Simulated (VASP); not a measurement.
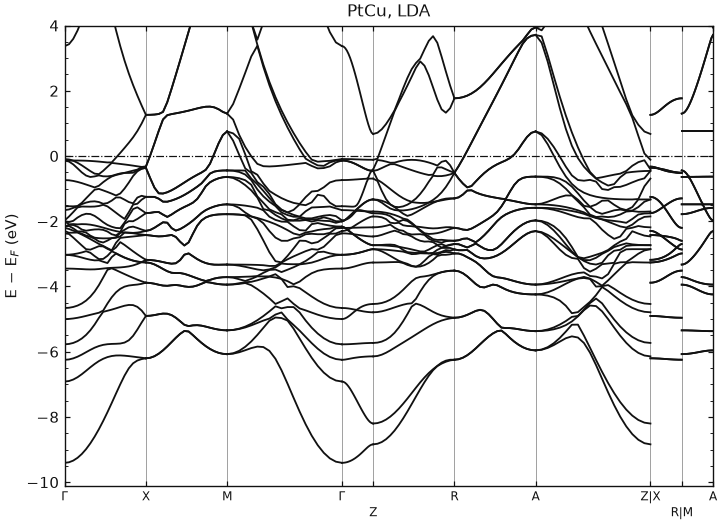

Band structure. Energies are counted from the Fermi level.

### Which Bravais lattice do the labels of the path belong to?

A primitive tetragonal lattice: the path Γ–X–M–Γ–Z–R–A–Z|X–R|M–A runs through the special points of its Brillouin zone.

Calculation on PtCu, space group P4/nmm, 4 atoms in the cell; a = 2.773 Å, c = 7.196 Å (tetragonal axes).

VASP 6.6.1; LDA, VASP PAW LDA potentials, release 64 (Cu, Pt), no spin polarisation, no spin-orbit coupling, 7×7×3 k mesh, 520 eV cutoff, Fermi-Dirac smearing of 0.05 eV.

### Metal, semiconductor or insulator?

A metal: bands cross the Fermi level along this path.

### Which levels at Γ lie nearest to the Fermi level?

At Γ the nearest levels lie 0.09 eV below and 3.37 eV above the Fermi level.

Spin-orbit coupling is left out, which matters for Pt. The k mesh is thin for a metal, so its Fermi level is uncertain by some hundredths of an eV. The cell was built by a generator and needn't be a form met in nature. Bands are joined in order of energy, so crossings between the computed points show as kinks or gaps.

The LDA band structure behind this (4 atoms in its input) took 3.7 min of wall time on one MPI rank of Intel Xeon Platinum 8488C (Sapphire Rapids). Command: `mpirun -np 1 vasp_std > vasp.out`. The host was shared with other jobs.
